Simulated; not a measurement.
**Single-point calculation of Si18N24F (part 1 of 2)**

The run: single-point calculation of Si18N24F (defect cell, 43 atoms in the cell). Method and program: DFT, HSE06, PAW, plane waves (unnamed code).

Figures and captions count atoms from 1; the log counts them from 0 in places.

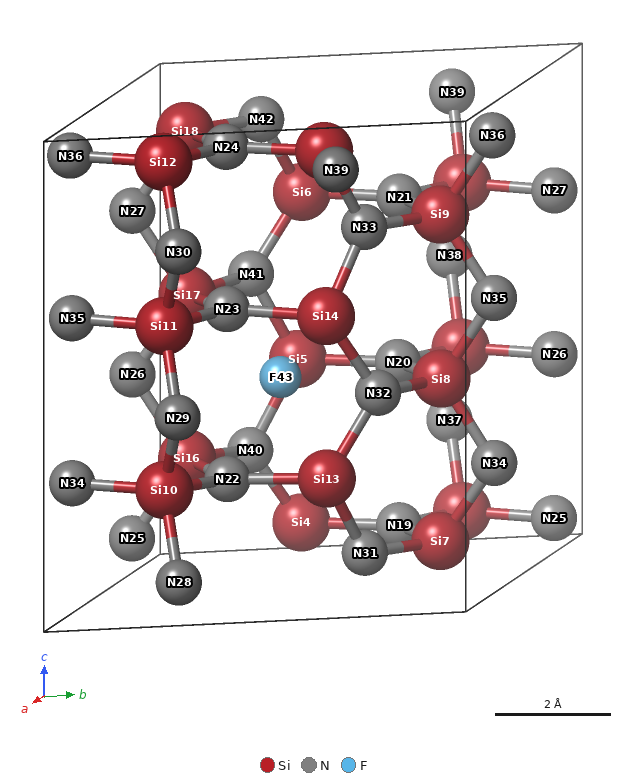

The input geometry (ball-and-stick view of the cell of the calculation, seen slightly off an axis; atoms are numbered from 1 in the order of the input). An atom can appear more than once, as a periodic image. Near neighbours in the periodic cell (some may lie outside the picture): Si has 4 N at 1.69 to 1.79 Å; Si has 1 F at 1.77 Å and 4 N at 1.77 to 1.80 Å; N has 3 Si at 1.69 to 1.80 Å; F has 1 Si at 1.77 Å.

Input:
```yaml
crystal:
  lattice:
    - [7.624715, 0.000000, 0.000000]
    - [-3.812357, 6.603197, 0.000000]
    - [0.000000, 0.000000, 8.731299]
  atoms:
    - { symbol: Si, position: [0.175237, 0.763574, 0.084234] }
    - { symbol: Si, position: [0.181844, 0.762180, 0.418696] }
    - { symbol: Si, position: [0.175169, 0.764070, 0.753142] }
    - { symbol: Si, position: [0.212882, 0.393471, 0.082256] }
    - { symbol: Si, position: [0.227897, 0.389543, 0.418296], spin: 0.25 }
    - { symbol: Si, position: [0.212901, 0.394603, 0.756089] }
    - { symbol: Si, position: [0.588991, 0.826427, 0.086217] }
    - { symbol: Si, position: [0.599151, 0.831782, 0.418914] }
    - { symbol: Si, position: [0.588981, 0.825977, 0.751951] }
    - { symbol: Si, position: [0.821136, 0.236532, 0.251547] }
    - { symbol: Si, position: [0.820228, 0.236226, 0.585863] }
    - { symbol: Si, position: [0.811802, 0.231565, 0.919400] }
    - { symbol: Si, position: [0.780844, 0.610148, 0.253120] }
    - { symbol: Si, position: [0.779870, 0.608117, 0.584172] }
    - { symbol: Si, position: [0.768318, 0.600486, 0.919156] }
    - { symbol: Si, position: [0.395395, 0.172862, 0.251235] }
    - { symbol: Si, position: [0.396898, 0.174003, 0.584822] }
    - { symbol: Si, position: [0.394610, 0.167987, 0.918628] }
    - { symbol: N, position: [0.330122, 0.657336, 0.084145] }
    - { symbol: N, position: [0.338848, 0.656626, 0.418467] }
    - { symbol: N, position: [0.329981, 0.657747, 0.754030] }
    - { symbol: N, position: [0.663132, 0.342260, 0.244344] }
    - { symbol: N, position: [0.663086, 0.341131, 0.590976] }
    - { symbol: N, position: [0.655393, 0.336767, 0.920791] }
    - { symbol: N, position: [0.334129, 0.025306, 0.084317] }
    - { symbol: N, position: [0.334540, 0.026608, 0.418479] }
    - { symbol: N, position: [0.334059, 0.026151, 0.752270] }
    - { symbol: N, position: [0.956733, 0.307934, 0.081693] }
    - { symbol: N, position: [0.963058, 0.306662, 0.418879], spin: 0.25 }
    - { symbol: N, position: [0.955921, 0.306464, 0.756029] }
    - { symbol: N, position: [0.704657, 0.679238, 0.086930] }
    - { symbol: N, position: [0.753983, 0.724107, 0.419002] }
    - { symbol: N, position: [0.703792, 0.677514, 0.750968] }
    - { symbol: N, position: [0.661776, 0.974039, 0.250906] }
    - { symbol: N, position: [0.661620, 0.973388, 0.587271] }
    - { symbol: N, position: [0.661145, 0.969197, 0.918927] }
    - { symbol: N, position: [0.036985, 0.695732, 0.251514] }
    - { symbol: N, position: [0.036649, 0.695382, 0.585987] }
    - { symbol: N, position: [0.028228, 0.699492, 0.918660] }
    - { symbol: N, position: [0.240425, 0.279684, 0.238966] }
    - { symbol: N, position: [0.241220, 0.281777, 0.598441], spin: 0.25 }
    - { symbol: N, position: [0.283235, 0.317434, 0.918781] }
    - { symbol: F, position: [0.472169, 0.415197, 0.419054], spin: 0.25 }
  symmetry: { detect: false }
kpoints:
  mp_grid: { grid: [1, 1, 1], shift: [0.25, 0.25, 0.25] }
hamiltonian:
  xc: hse06
magnetization:
  spin_polarized: true
scf:
  occupations: { method: fermi_dirac, width: 0.01 }
output:
  forces: true
  eigenvalues: true
  populations: true
  eigenstates: { kpoints: [[0.25, 0.25, 0.25]], e_range: [-6.0, 6.0], localisation: true }
  write_density: true
  write_potential: true
  elf: true
  volumetric_format: npy
```

Launch command:
```bash
dft run in.yaml --threads 4 --pin off --max-ram 61750MiB --runs-dir r --events-out ev --progress --plain --backend cuda --devices 0, --max-vram 37GiB
```

Log:
```
Pseudopotentials: kind: paw
Functional definition: HSE06
  parameter a = 0.25
  parameter omega = 0.11/bohr
  exchange = pbe_x - a*pbe_x_sr(omega) + a*exact_x_sr(omega)
  correlation = pbe_c
Crystal: 43 atoms, lattice volume = 439.599 Å³
Basis set: ecut = 420 eV, 8663 PW (Γ), exchange–correlation on 108×108×120 points (8 copies of the dense FFT grid, shifted against one another)
Bands: 143, of which v1, the nominal top of the filled ones, is band 100 counted from 1 (99 counted from 0)
Symmetry: 1 space group operations
k-points: 1
Non-local potential: Si, projectors of the file, l = 0: 2, l = 1: 2, l = 2: 2
Non-local potential: N, projectors of the file, l = 0: 2, l = 1: 2, l = 2: 1
Non-local potential: F, projectors of the file, l = 0: 2, l = 1: 2, l = 2: 1
PAW form: soft (Blöchl's): semilocal exchange-correlation on the pseudo side does not see the compensation charge
PAW frozen core: Si, regenerated for the run's functional, and the local potential with it (the file was generated under x = pbe(κ = 0.804, μ = 0.2195149727645171), c = pbe(β = 0.06672455060314922))
PAW frozen core: N, regenerated for the run's functional, and the local potential with it (the file was generated under x = pbe(κ = 0.804, μ = 0.2195149727645171), c = pbe(β = 0.06672455060314922))
PAW frozen core: F, regenerated for the run's functional, and the local potential with it (the file was generated under x = pbe(κ = 0.804, μ = 0.2195149727645171), c = pbe(β = 0.06672455060314922))
PAW one-centre angular grid: Si, 110 points (default); XC on 64 Gauss nodes
PAW one-centre angular grid: N, 110 points (default); XC on 64 Gauss nodes
PAW one-centre angular grid: F, 110 points (default); XC on 64 Gauss nodes
Initial density: superposition of atomic densities (chi_scale 0.1, normalization cell, long waves kept (reshape's long-wave potential 0.64 eV rms))
Starting moments: Σ|m| = 1 μB on 4 of 43 sites
Initial wavefunctions: pseudopotential atomic-orbital guess
Functional: x = pbe(κ = 0.804, μ = 0.2195149727645171), c = pbe(β = 0.06672455060314922), warm-up for x = pbe(κ = 0.804, μ = 0.2195149727645171) + 0.25 (exact − pbe) at short range (hse, ω = 0.20786987370883472 Å⁻¹), c = pbe(β = 0.06672455060314922); HSE06 as pw.x's `hse` composes it (authors' and Libxc's form: `xc: wpbeh`)
iter 1 solved again at ethr=9.01e-2 eV; its pass at ethr=1.00e-1 eV (dr2=1.79e2 eV) is discarded
SCF iter   1: F=—  HF=-21556.375998 eV  |F-HF|=—  |Δ(HF+E_count)|=         —  Δρ=9.91e-2 (↑8.93e-2 ↓9.91e-2)  dr2=1.79e2  dr2_m=6.07e-1  M=1.000 μB ∫|m|=1.078 μB  β_m=0.30  ethr=9.01e-2  ⟨swp⟩=2.0  Hψ=1592  notcnv=0
preconditioner: auto → none  [insulator: Δε(μ)=0.264 eV  Ē_g=15.286 eV  σ=0.010 eV  W_gap=1.00  n_scr=108 (ndim 8)  ℏωp=25.0 eV  f_vac=0.007  D(μ)=0.00/eV (n_scr^D=0)]
SCF iter   2: F=—  HF=-21513.112592 eV  |F-HF|=—  |Δ(HF+E_count)|=    4.33e1  Δρ=4.36e-2 (↑3.47e-2 ↓4.36e-2)  dr2=1.97e1  dr2_m=2.50e-1  M=0.431 μB ∫|m|=0.521 μB  β_m=0.30  ethr=9.00e-2  ⟨swp⟩=5.0  Hψ=742  notcnv=0
preconditioner: auto → Kerker (q_TF=auto, 2.391 Å⁻¹)  [metal: Δε(μ)=0.018 eV  Ē_g=14.574 eV  σ=0.010 eV  W_gap=0.43  n_scr=108 (ndim 8)  ℏωp=24.9 eV  f_vac=0.016  D(μ)=40.72/eV (n_scr^D=526)]
spin=Collinear: Kerker preconditioning applied to the charge; magnetization (m = ρ↑ − ρ↓) channel mixes plain (no charge-response kernel on spin).
SCF iter   3: F=—  HF=-21510.449195 eV  |F-HF|=—  |Δ(HF+E_count)|=    2.66e0  Δρ=2.70e-2 (↑2.27e-2 ↓2.70e-2)  dr2=8.30e0  dr2_m=1.62e-1  M=0.938 μB ∫|m|=0.974 μB  β_m=0.30  ethr=9.92e-3  ⟨swp⟩=3.0  Hψ=594  notcnv=0
SCF iter   4: F=—  HF=-21509.395752 eV  |F-HF|=—  |Δ(HF+E_count)|=    1.05e0  Δρ=1.36e-2 (↑1.36e-2 ↓1.23e-2)  dr2=1.63e0  dr2_m=5.43e-2  M=0.993 μB ∫|m|=1.032 μB  β_m=0.30  ethr=4.17e-3  ⟨swp⟩=5.0  Hψ=742  notcnv=0
SCF iter   5: F=—  HF=-21509.290993 eV  |F-HF|=—  |Δ(HF+E_count)|=   1.05e-1  Δρ=7.94e-3 (↑5.41e-3 ↓7.94e-3)  dr2=8.22e-1  dr2_m=5.87e-2  M=0.999 μB ∫|m|=1.044 μB  β_m=0.30  ethr=8.18e-4  ⟨swp⟩=3.0  Hψ=598  notcnv=0
SCF iter   6: F=—  HF=-21509.217192 eV  |F-HF|=—  |Δ(HF+E_count)|=   7.38e-2  Δρ=3.80e-3 (↑3.80e-3 ↓2.82e-3)  dr2=1.29e-1  dr2_m=1.91e-2  M=0.999 μB ∫|m|=1.050 μB  β_m=0.30  ethr=4.13e-4  ⟨swp⟩=7.0  Hψ=737  notcnv=0
SCF iter   7: F=—  HF=-21509.225017 eV  |F-HF|=—  |Δ(HF+E_count)|=   7.82e-3  Δρ=2.30e-3 (↑2.28e-3 ↓2.30e-3)  dr2=8.40e-2  dr2_m=1.23e-2  M=1.000 μB ∫|m|=1.055 μB  β_m=0.30  ethr=6.48e-5  ⟨swp⟩=3.0  Hψ=580  notcnv=0
SCF iter   8: F=—  HF=-21509.232377 eV  |F-HF|=—  |Δ(HF+E_count)|=   7.36e-3  Δρ=1.90e-3 (↑1.35e-3 ↓1.90e-3)  dr2=2.57e-2  dr2_m=6.17e-3  M=1.000 μB ∫|m|=1.061 μB  β_m=0.30  ethr=4.22e-5  ⟨swp⟩=7.0  Hψ=760  notcnv=0
SCF iter   9: F=—  HF=-21509.233261 eV  |F-HF|=—  |Δ(HF+E_count)|=   8.84e-4  Δρ=1.36e-3 (↑1.12e-3 ↓1.36e-3)  dr2=1.32e-2  dr2_m=4.80e-3  M=1.000 μB ∫|m|=1.067 μB  β_m=1.00  ethr=1.29e-5  ⟨swp⟩=6.0  Hψ=814  notcnv=0
SCF iter  10: F=—  HF=-21509.235447 eV  |F-HF|=—  |Δ(HF+E_count)|=   2.19e-3  Δρ=7.33e-4 (↑4.32e-4 ↓7.33e-4)  dr2=9.80e-3  dr2_m=4.62e-4  M=1.000 μB ∫|m|=1.080 μB  β_m=0.30  ethr=6.64e-6  ⟨swp⟩=3.0  Hψ=596  notcnv=0
SCF iter  11: F=—  HF=-21509.238416 eV  |F-HF|=—  |Δ(HF+E_count)|=   2.97e-3  Δρ=1.62e-3 (↑5.85e-4 ↓1.62e-3)  dr2=2.76e-2  dr2_m=1.48e-3  M=1.000 μB ∫|m|=1.082 μB  β_m=0.30  ethr=4.92e-6  ⟨swp⟩=6.0  Hψ=793  notcnv=0
Mixer restart at iter 11: flushing history
spin-set hold released at iteration 11 (site moments contracting): the magnetisation degrees of freedom join the quasi-Newton model from the next iteration; the mixer history was flushed
SCF iter  12: F=—  HF=-21509.236404 eV  |F-HF|=—  |Δ(HF+E_count)|=   2.01e-3  Δρ=2.83e-4 (↑2.57e-4 ↓2.83e-4)  dr2=1.90e-3  dr2_m=1.77e-4  M=1.000 μB ∫|m|=1.083 μB  β_m=0.30  ethr=4.92e-6  ⟨swp⟩=3.0  Hψ=576  notcnv=0
SCF iter  13: F=—  HF=-21509.236651 eV  |F-HF|=—  |Δ(HF+E_count)|=   2.47e-4  Δρ=2.74e-4 (↑2.00e-4 ↓2.74e-4)  dr2=1.60e-3  dr2_m=1.52e-4  M=1.000 μB ∫|m|=1.084 μB  β_m=0.50  ethr=9.56e-7  ⟨swp⟩=3.0  Hψ=550  notcnv=0
SCF iter  14: F=—  HF=-21509.237067 eV  |F-HF|=—  |Δ(HF+E_count)|=   4.16e-4  Δρ=9.63e-5 (↑9.63e-5 ↓8.86e-5)  dr2=6.58e-4  dr2_m=6.75e-6  M=1.000 μB ∫|m|=1.086 μB  β_m=0.64  ethr=8.03e-7  ⟨swp⟩=3.0  Hψ=608  notcnv=0
SCF iter  15: F=—  HF=-21509.237147 eV  |F-HF|=—  |Δ(HF+E_count)|=   7.92e-5  Δρ=1.07e-4 (↑5.09e-5 ↓1.07e-4)  dr2=1.85e-4  dr2_m=1.54e-5  M=1.000 μB ∫|m|=1.087 μB  β_m=0.81  ethr=3.30e-7  ⟨swp⟩=4.5  Hψ=644  notcnv=0
SCF iter  16: F=—  HF=-21509.237173 eV  |F-HF|=—  |Δ(HF+E_count)|=   2.62e-5  Δρ=1.17e-4 (↑2.68e-5 ↓1.17e-4)  dr2=1.09e-4  dr2_m=1.70e-5  M=1.000 μB ∫|m|=1.087 μB  β_m=0.87  ethr=9.28e-8  ⟨swp⟩=4.5  Hψ=539  notcnv=0  defer=1
SCF iter  17: F=—  HF=-21509.237173 eV  |F-HF|=—  |Δ(HF+E_count)|=   7.31e-8  Δρ=4.96e-5 (↑1.36e-5 ↓4.96e-5)  dr2=3.68e-5  dr2_m=2.30e-6  M=1.000 μB ∫|m|=1.087 μB  β_m=0.88  ethr=5.50e-8  ⟨swp⟩=3.0  Hψ=502  notcnv=0
SCF iter  18: F=—  HF=-21509.237171 eV  |F-HF|=—  |Δ(HF+E_count)|=   2.04e-6  Δρ=1.70e-5 (↑1.01e-5 ↓1.70e-5)  dr2=7.71e-6  dr2_m=1.12e-7  M=1.000 μB ∫|m|=1.087 μB  β_m=0.81  ethr=1.85e-8  ⟨swp⟩=3.0  Hψ=494  notcnv=0
SCF iter  19: F=-21509.237170 eV  HF=-21509.237170 eV  |F-HF|=4.09e-7  |Δ(HF+E_count)|=   5.63e-7  Δρ=1.04e-5 (↑4.60e-6 ↓1.04e-5)  dr2=8.14e-7  dr2_m=1.10e-7  M=1.000 μB ∫|m|=1.087 μB  ethr=3.87e-9  ⟨swp⟩=3.0  Hψ=509  notcnv=0
Initial density: handed on by an earlier stage of this run
Starting moments: Σ|m| = 1 μB on 4 of 43 sites; this step starts from the density that it was given
Initial wavefunctions: those handed on with the density
Functional: x = pbe(κ = 0.804, μ = 0.2195149727645171) + 0.25 (exact − pbe) at short range (hse, ω = 0.20786987370883472 Å⁻¹), c = pbe(β = 0.06672455060314922); HSE06 as pw.x's `hse` composes it (authors' and Libxc's form: `xc: wpbeh`)
Exchange kernel: α = 0.2500, screened, ω = 0.2079 Å⁻¹, Wigner–Seitz truncation, v(0) = 745.9571 eV·Å³, q-mesh 1×1×1, nearest image of the exchange supercell L = 7.62 Å, pair-density grid 36×36×45, without the augmentation charges, whose exchange is taken in its separable form (sized by the pseudopotential files, 45×45×60 at the most)
Frozen-core exchange: fock
preconditioner: auto → none  [insulator: Δε(μ)=0.736 eV  Ē_g=16.416 eV  σ=0.010 eV  W_gap=1.00  n_scr=108 (ndim 8)  ℏωp=24.9 eV  f_vac=0.031  D(μ)=0.00/eV (n_scr^D=0)]
SCF iter   6: F=—  HF=-21518.584359 eV  |F-HF|=—  |Δ(HF+E_count)|=   1.72e-3  Δρ=3.66e-4 (↑1.69e-4 ↓3.66e-4)  dr2=7.75e-4  dr2_m=2.41e-4  M=1.000 μB ∫|m|=1.165 μB  β_m=0.54  ethr=4.09e-9  ⟨swp⟩=5.0  Hψ=1319  notcnv=0
SCF iter   7: F=-21518.584361 eV  HF=-21518.584381 eV  |F-HF|=2.00e-5  |Δ(HF+E_count)|=   2.24e-5  Δρ=1.15e-4 (↑1.15e-4 ↓9.50e-5)  dr2=4.52e-5  dr2_m=3.63e-5  M=1.000 μB ∫|m|=1.166 μB  ethr=4.09e-9  ⟨swp⟩=5.0  Hψ=1021  notcnv=0
SCF 2 stopped early in 7 iterations: F = -21518.584361 eV  dr2 = 4.52e-5
  Residual-converged pass: ⟨swp⟩=3.0  Hψ=569  notcnv=0  max |occ|·‖R‖ = 6.1e-6 eV (tolerance 6.7e-6 eV)  dr2=4.52e-5  dr2_m=3.63e-5  dr2_onsite=6.77e-6  max |Δocc| = 3.7e-25
  greatest PAW one-centre occupation: 0.943 electrons in one spin orbital (limit 2), on the F atom at site 42 (counted from 0), in its partial waves of l = 0
hybrid outer 1: dexx = +1.971e-1 eV, tail = 2.29e-4 eV
```

Time and hardware: the HSE06 single point behind this (43 atoms in its input) took 42 s of wall time on one NVIDIA H100 GPU, with 4 threads of AMD EPYC 7R13. The host was shared with other jobs. The unnamed code was a development build.
